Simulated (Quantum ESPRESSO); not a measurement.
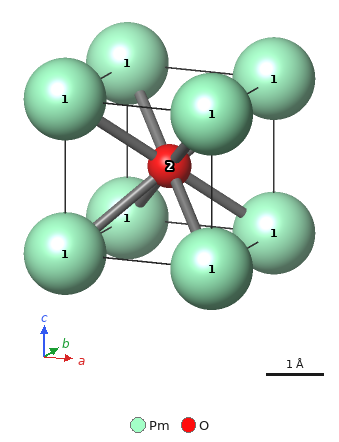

The structure as given in the input (ball-and-stick view of the cell of the calculation, seen slightly off an axis; atoms are numbered from 1 in the order of the input). Near neighbours in the crystal (not all of them lie inside the picture): Pm has 8 O at 2.46 Å; O has 8 Pm at 2.46 Å.

Projected density-of-states run, with input and output: PmO

PmO (Pm-3m, 2 atoms in the cell), computed with Kohn-Sham DFT of a periodic cell, PBE, DFT+U, JTH 2.0 PBE, no spin polarisation (Quantum ESPRESSO 7.5).

The structure was built on a prototype by a generator; it need not be a known phase. The run did not end well.

Input file
```
&CONTROL
  calculation = 'scf'
  prefix = 'pwscf'
  outdir = './tmp'
  pseudo_dir = './pseudo'
  tprnfor = .true.
  disk_io = 'low'
/
&SYSTEM
  ibrav = 0
  nat = 2
  ntyp = 2
  ecutwfc = 50
  ecutrho = 300
  nbnd = 20
  occupations = 'smearing'
  smearing = 'gaussian'
  degauss = 0.00367493
  nosym = .true.
/
&ELECTRONS
  conv_thr = 8d-08
  electron_maxstep = 120
  mixing_beta = 0.3
  mixing_ndim = 12
  startingpot = 'file'
/
ATOMIC_SPECIES
Pm   144.9128 Pm.GGA_PBE-JTH.UPF
O     15.9990 O.GGA_PBE-JTH.UPF
CELL_PARAMETERS angstrom
   2.8401619400    0.0000000000    0.0000000000
   0.0000000000    2.8401619400    0.0000000000
   0.0000000000    0.0000000000    2.8401619400
ATOMIC_POSITIONS crystal
Pm     0.0000000000    0.0000000000    0.0000000000
O      0.5000000000    0.5000000000    0.5000000000
K_POINTS automatic
7 7 7 0 0 0
HUBBARD {ortho-atomic}
U Pm-4f 4.0
```

File start.in
```
&CONTROL
  calculation = 'scf'
  prefix = 'pwscf'
  outdir = './tmp'
  pseudo_dir = './pseudo'
  disk_io = 'nowf'
/
&SYSTEM
  ibrav = 0
  nat = 2
  ntyp = 2
  ecutwfc = 50
  ecutrho = 300
  nbnd = 20
  occupations = 'smearing'
  smearing = 'gaussian'
  degauss = 0.00367493
  nosym = .true.
/
&ELECTRONS
  conv_thr = 8d-08
  electron_maxstep = 1
  mixing_beta = 0.3
  mixing_ndim = 12
  scf_must_converge = .false.
/
ATOMIC_SPECIES
Pm   144.9128 Pm.GGA_PBE-JTH.UPF
O     15.9990 O.GGA_PBE-JTH.UPF
CELL_PARAMETERS angstrom
   2.8401619400    0.0000000000    0.0000000000
   0.0000000000    2.8401619400    0.0000000000
   0.0000000000    0.0000000000    2.8401619400
ATOMIC_POSITIONS crystal
Pm     0.0000000000    0.0000000000    0.0000000000
O      0.5000000000    0.5000000000    0.5000000000
K_POINTS automatic
7 7 7 0 0 0
HUBBARD {ortho-atomic}
U Pm-4f 4.0
```

Run on 1 thread of Arm Neoverse V1, 24 GiB of memory available, shared host.

Run as:
```bash
OMP_NUM_THREADS=1 pw.x -in start.in > start.out
cp occup.txt tmp/pwscf.save/occup.txt
OMP_NUM_THREADS=1 pw.x -in pw.in > pw.out
```

The program's output
```
This program is part of the open-source Quantum ESPRESSO suite
     for quantum simulation of materials; please cite
         "P. Giannozzi et al., J. Phys.:Condens. Matter 21 395502 (2009);
         "P. Giannozzi et al., J. Phys.:Condens. Matter 29 465901 (2017);
         "P. Giannozzi et al., J. Chem. Phys. 152 154105 (2020);
          URL
     in publications or presentations arising from this work. More details at

     file Pm.GGA_PBE-JTH.UPF: wavefunction(s)  5S 6S 5P 0P 5D 0D 4F 0F renormalized
     file O.GGA_PBE-JTH.UPF: wavefunction(s)  0S 2P 0P renormalized

     G-vector sticks info
     --------------------
     sticks:   dense  smooth     PW     G-vecs:    dense   smooth      PW
     Sum         681     457    145                13517     7249    1357

     Using Slab Decomposition

     bravais-lattice index     =            0
     lattice parameter (alat)  =       5.3671  a.u.
     unit-cell volume          =     154.6058 (a.u.)^3
     number of atoms/cell      =            2
     number of atomic types    =            2
     number of electrons       =        21.00
     number of Kohn-Sham states=           20
     kinetic-energy cutoff     =      50.0000  Ry
     charge density cutoff     =     300.0000  Ry
     scf convergence threshold =      8.0E-08
     mixing beta               =       0.3000
     number of iterations used =           12  plain     mixing
     Exchange-correlation= SLA PW PBX PBC
                           (   1   4   3   4   0   0   0)
     Hubbard projectors: ortho-atomic
     Hubbard parameters of DFT+U (Dudarev formulation) in eV:
     U(Pm-4f) =  4.0000

     Internal variables: lda_plus_u =T, lda_plus_u_kind = 0

     Internal variables: orbital_resolved =F, hub_pot_fix =F, apply_U = F

     celldm(1)=   5.367128  celldm(2)=   0.000000  celldm(3)=   0.000000
     celldm(4)=   0.000000  celldm(5)=   0.000000  celldm(6)=   0.000000

     crystal axes: (cart. coord. in units of alat)
               a(1) = (   1.000000   0.000000   0.000000 )
               a(2) = (   0.000000   1.000000   0.000000 )
               a(3) = (   0.000000   0.000000   1.000000 )

     reciprocal axes: (cart. coord. in units 2 pi/alat)
               b(1) = (  1.000000  0.000000  0.000000 )
               b(2) = (  0.000000  1.000000  0.000000 )
               b(3) = (  0.000000  0.000000  1.000000 )

     PseudoPot. # 1 for Pm read from file:
     Pm.GGA_PBE-JTH.UPF
     Pseudo is Projector augmented-wave + core cor, Zval = 15.0
     Generated using ATOMPAW code
     Shape of augmentation charge: SINC**2
     Using radial grid of 1106 points,  8 beta functions with:
                l(1) =   0
                l(2) =   0
                l(3) =   1
                l(4) =   1
                l(5) =   2
                l(6) =   2
                l(7) =   3
                l(8) =   3
     Q(r) pseudized with 0 coefficients

     PseudoPot. # 2 for O  read from file:
     O.GGA_PBE-JTH.UPF
     Pseudo is Projector augmented-wave + core cor, Zval =  6.0
     Generated using ATOMPAW code
     Shape of augmentation charge: SINC**2
     Using radial grid of  943 points,  4 beta functions with:
                l(1) =   0
                l(2) =   0
                l(3) =   1
                l(4) =   1
     Q(r) pseudized with 0 coefficients

     atomic species   valence    mass     pseudopotential
     Pm               15.00   144.91280     Pm( 1.00)
     O                 6.00    15.99900     O ( 1.00)

     No symmetry found

   Cartesian axes

     site n.     atom                  positions (alat units)
         1        Pm     tau(   1) = (   0.0000000   0.0000000   0.0000000  )
         2        O      tau(   2) = (   0.5000000   0.5000000   0.5000000  )

     number of k points=   172  Gaussian smearing, width (Ry)=  0.0037

     Number of k-points >= 100: set verbosity='high' to print them.

     Dense  grid:    13517 G-vectors     FFT dimensions: (  30,  30,  30)

     Smooth grid:     7249 G-vectors     FFT dimensions: (  25,  25,  25)

     The initial density is read from file :
     ./tmp/pwscf.save/charge-density

     STARTING HUBBARD OCCUPATIONS:

     =================== HUBBARD OCCUPATIONS ===================
     ------------------------ ATOM    1 ------------------------
     Tr[ns(  1)] =   3.99980
     eigenvalues:
      -0.000 -0.000 -0.000 -0.000  0.000  1.000  1.000
     eigenvectors (columns):
       0.371 -0.059  0.067  0.615 -0.504 -0.385  0.272
      -0.329  0.565  0.619  0.033 -0.354  0.248  0.042
      -0.630 -0.182 -0.043  0.304  0.292 -0.044  0.623
       0.161 -0.575  0.182  0.062 -0.210  0.739  0.128
      -0.378  0.129 -0.635  0.320 -0.378  0.265 -0.348
      -0.102 -0.189  0.373  0.556  0.392 -0.049 -0.591
      -0.421 -0.512  0.188 -0.337 -0.441 -0.411 -0.220
     occupation matrix ns (before diag.):
       0.222 -0.084  0.186 -0.250 -0.197 -0.142  0.099
      -0.084  0.063  0.015  0.189  0.051 -0.037 -0.111
       0.186  0.015  0.390  0.047 -0.229 -0.366 -0.119
      -0.250  0.189  0.047  0.563  0.151 -0.112 -0.332
      -0.197  0.051 -0.229  0.151  0.192  0.193 -0.032
      -0.142 -0.037 -0.366 -0.112  0.193  0.352  0.150
       0.099 -0.111 -0.119 -0.332 -0.032  0.150  0.217

     Number of occupied Hubbard levels =    3.9998

     Atomic wfc used for Hubbard projectors are orthogonalized

     Starting wfcs are   40 randomized atomic wfcs

     Self-consistent Calculation

     iteration #  1     ecut=    50.00 Ry     beta= 0.30
     Davidson diagonalization with overlap
     ethr =  1.00E-05,  avg # of iterations =  7.4

     =================== HUBBARD OCCUPATIONS ===================
     ------------------------ ATOM    1 ------------------------
     Tr[ns(  1)] =   9.11363
     eigenvalues:
       0.012  0.019  0.857  0.906  0.912  0.924  0.926
     eigenvectors (columns):
       0.449  0.285 -0.355 -0.633  0.344 -0.267 -0.027
       0.651 -0.547  0.431 -0.068  0.078  0.175  0.222
      -0.128 -0.606 -0.098  0.022  0.101 -0.606 -0.478
      -0.089 -0.225 -0.338  0.068  0.555  0.643 -0.318
      -0.519 -0.205  0.313 -0.743 -0.055  0.177  0.062
      -0.163 -0.370 -0.557  0.024 -0.016 -0.077  0.721
      -0.233  0.152  0.395  0.192  0.745 -0.281  0.310
     occupation matrix ns (before diag.):
       0.650 -0.116  0.206  0.085  0.264  0.149  0.065
      -0.116  0.254 -0.222 -0.049  0.197 -0.070  0.202
       0.206 -0.222  0.577 -0.136 -0.170 -0.226  0.057
       0.085 -0.049 -0.136  0.860 -0.076 -0.102  0.015
       0.264  0.197 -0.170 -0.076  0.624 -0.133 -0.087
       0.149 -0.070 -0.226 -0.102 -0.133  0.757  0.032
       0.065  0.202  0.057  0.015 -0.087  0.032  0.836

     Number of occupied Hubbard levels =    9.1136

     total energy              =    -597.29456998 Ry
     estimated scf accuracy    <      23.23792770 Ry

     iteration #  2     ecut=    50.00 Ry     beta= 0.30
     Davidson diagonalization with overlap
     ethr =  1.00E-02,  avg # of iterations =  3.1

     total energy              =    -611.50811099 Ry
     estimated scf accuracy    <      18.84114423 Ry

     iteration #  3     ecut=    50.00 Ry     beta= 0.30
     Davidson diagonalization with overlap
     ethr =  1.00E-02,  avg # of iterations =  2.6

     total energy              =    -606.11557785 Ry
     estimated scf accuracy    <       6.61221080 Ry

     iteration #  4     ecut=    50.00 Ry     beta= 0.30
     Davidson diagonalization with overlap
     ethr =  1.00E-02,  avg # of iterations =  2.7

     total energy              =    -609.00470633 Ry
     estimated scf accuracy    <      33.63154531 Ry

     iteration #  5     ecut=    50.00 Ry     beta= 0.30
     Davidson diagonalization with overlap
     ethr =  1.00E-02,  avg # of iterations =  2.0

     total energy              =    -610.71098916 Ry
     estimated scf accuracy    <       0.76540957 Ry

     iteration #  6     ecut=    50.00 Ry     beta= 0.30
     Davidson diagonalization with overlap
     ethr =  3.64E-03,  avg # of iterations =  1.0

     total energy              =    -610.68289705 Ry
     estimated scf accuracy    <       0.45037153 Ry

     iteration #  7     ecut=    50.00 Ry     beta= 0.30
     Davidson diagonalization with overlap
     ethr =  2.14E-03,  avg # of iterations =  1.0

     total energy              =    -610.59771096 Ry
     estimated scf accuracy    <       0.31429061 Ry

     iteration #  8     ecut=    50.00 Ry     beta= 0.30
     Davidson diagonalization with overlap
     ethr =  1.50E-03,  avg # of iterations =  2.0

     total energy              =    -610.68619592 Ry
     estimated scf accuracy    <       0.13470129 Ry

     iteration #  9     ecut=    50.00 Ry     beta= 0.30
     Davidson diagonalization with overlap
     ethr =  6.41E-04,  avg # of iterations =  1.0

     total energy              =    -610.69572525 Ry
     estimated scf accuracy    <       0.20869028 Ry

     iteration # 10     ecut=    50.00 Ry     beta= 0.30
     Davidson diagonalization with overlap
     ethr =  6.41E-04,  avg # of iterations =  1.0

     total energy              =    -610.68908138 Ry
     estimated scf accuracy    <       0.23230379 Ry

[... 100 further cycles ...]
     iteration #111     ecut=    50.00 Ry     beta= 0.30
     Davidson diagonalization with overlap
     ethr =  1.43E-07,  avg # of iterations =  2.0

     total energy              =    -610.71386004 Ry
     estimated scf accuracy    <       0.00003203 Ry

     iteration #112     ecut=    50.00 Ry     beta= 0.30
     Davidson diagonalization with overlap
     ethr =  1.43E-07,  avg # of iterations =  1.0

     total energy              =    -610.71386823 Ry
     estimated scf accuracy    <       0.00003110 Ry

     iteration #113     ecut=    50.00 Ry     beta= 0.30
     Davidson diagonalization with overlap
     ethr =  1.43E-07,  avg # of iterations =  1.0

     total energy              =    -610.71389035 Ry
     estimated scf accuracy    <       0.00002960 Ry

     iteration #114     ecut=    50.00 Ry     beta= 0.30
     Davidson diagonalization with overlap
     ethr =  1.41E-07,  avg # of iterations =  1.0

     total energy              =    -610.71369701 Ry
     estimated scf accuracy    <       0.00003026 Ry

     iteration #115     ecut=    50.00 Ry     beta= 0.30
     Davidson diagonalization with overlap
     ethr =  1.41E-07,  avg # of iterations =  2.0

     total energy              =    -610.71374974 Ry
     estimated scf accuracy    <       0.00002998 Ry

     iteration #116     ecut=    50.00 Ry     beta= 0.30
     Davidson diagonalization with overlap
     ethr =  1.41E-07,  avg # of iterations =  2.0

     total energy              =    -610.71369043 Ry
     estimated scf accuracy    <       0.00003065 Ry

     iteration #117     ecut=    50.00 Ry     beta= 0.30
     Davidson diagonalization with overlap
     ethr =  1.41E-07,  avg # of iterations =  2.0

     total energy              =    -610.71364953 Ry
     estimated scf accuracy    <       0.00002655 Ry

     iteration #118     ecut=    50.00 Ry     beta= 0.30
     Davidson diagonalization with overlap
     ethr =  1.26E-07,  avg # of iterations =  1.9

     total energy              =    -610.71368440 Ry
     estimated scf accuracy    <       0.00002584 Ry

     iteration #119     ecut=    50.00 Ry     beta= 0.30
     Davidson diagonalization with overlap
     ethr =  1.23E-07,  avg # of iterations =  1.4

     total energy              =    -610.71333567 Ry
     estimated scf accuracy    <       0.00002493 Ry

     iteration #120     ecut=    50.00 Ry     beta= 0.30
     Davidson diagonalization with overlap
     ethr =  1.19E-07,  avg # of iterations =  2.1

     total energy              =    -610.71368011 Ry
     estimated scf accuracy    <       0.00002358 Ry

     End of self-consistent calculation

     convergence NOT achieved after 120 iterations: stopping

=------------------------------------------------------------------------------=
   JOB DONE.
=------------------------------------------------------------------------------=
```

Outcome

| quantity | value |
| --- | --- |
| outcome | not converged |
| space group (tolerance 0.01 Å) | Pm-3m (221) |
| wall time | 8.5 min |
| peak memory | 0.23 GiB |

Diagnosis

The run did not converge. Its last values are not results.
